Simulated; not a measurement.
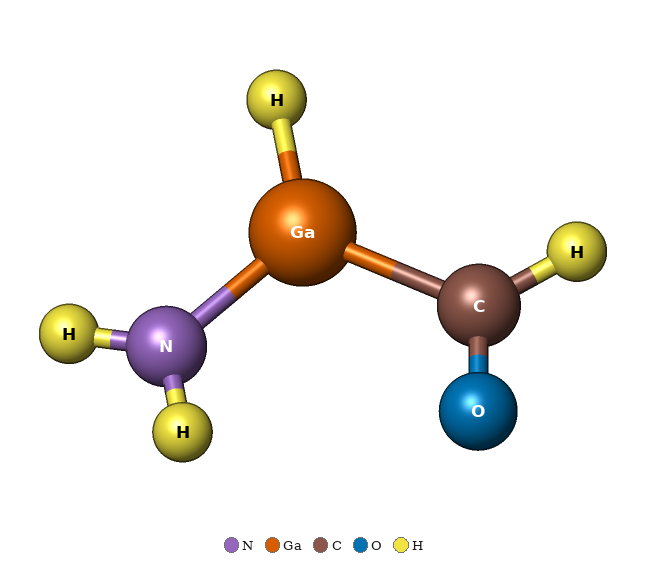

The picture shows the input geometry.

Input:

```yaml
crystal:
  periodic: [false, false, false]
  atoms:
    - {symbol: N, position_ang: [-0.708614, 1.276865, -0.528935]}
    - {symbol: Ga, position_ang: [0.737648, 0.344025, 0.017034]}
    - {symbol: C, position_ang: [0.192272, -1.545702, 0.525625]}
    - {symbol: O, position_ang: [-0.966459, -1.865789, 0.431540]}
    - {symbol: H, position_ang: [-1.624698, 0.859928, -0.550757]}
    - {symbol: H, position_ang: [-0.712430, 2.234544, -0.833047]}
    - {symbol: H, position_ang: [2.154202, 0.999933, 0.047811]}
    - {symbol: H, position_ang: [0.928078, -2.303804, 0.890730]}
basis:
  gaussian: {orbitals: "6-31G*"}
hamiltonian: {xc: {name: BLYP}, dispersion: d3bj}
md: {timestep: 1 fs, n_steps: 20, ensemble: nvt_langevin, temperature: 700, initial_velocities: maxwell_boltzmann, friction: 0.01, seed: 668}
```

It was started with:

```sh
dft run in.yaml --threads 2 --pin off --events-out ev --progress --plain --max-ram 4352MiB
```

Result (its end):

```
mean field -57009.35529969 eV, -2095.0551649348 hartree, gradient 2.5e-5 eV, S^2 0.000000; 1 other end points of the search recorded, 0 dependent functions left out
the calculation of the forces begins
reference -57009.35563167 eV, -2095.0551771347 hartree; 28, 28 occupied and 60, 60 virtual orbitals, 1050 factors
md step    20: t =    20.00 fs  T =   522.7 K  F+E_penalty+E_count = -57009.63418366 eV  E_kin = 0.540482 eV  (31 SCF iters, 3 dispersion substeps)
Total energy: -57009.63451563 eV, -2095.0654259312 hartree
Atom 0 at    -0.788660     1.412428    -0.473231 Å, force     0.676034    -0.410790     0.221342 eV/Å
Atom 1 at     0.728245     0.336556    -0.008649 Å, force    -1.111314     0.387726    -0.619109 eV/Å
Atom 2 at     0.150879    -1.551978     0.576044 Å, force     1.947842     1.232229     0.264254 eV/Å
Atom 3 at    -1.010990    -1.809597     0.490683 Å, force    -2.520770    -0.811778    -0.111298 eV/Å
Atom 4 at    -1.697880     1.080427    -0.171517 Å, force    -0.328416    -0.393457     0.383724 eV/Å
Atom 5 at    -0.902118     1.608592    -1.466841 Å, force     0.360621     0.423588    -0.262973 eV/Å
Atom 6 at     2.058542     0.817465    -0.638792 Å, force     0.527335     0.184971    -0.083152 eV/Å
Atom 7 at     0.897225    -2.330548     0.807030 Å, force     0.448668    -0.612488     0.207211 eV/Å
Dipole moment:     0.158578    -0.107020    -0.030219 e Å
```

The calculation finished and met its thresholds.

The run behind this (8 atoms in its input) needed 22 s on 2 threads of Intel Xeon Platinum 8488C. The host was shared with other jobs. The program was a development build.
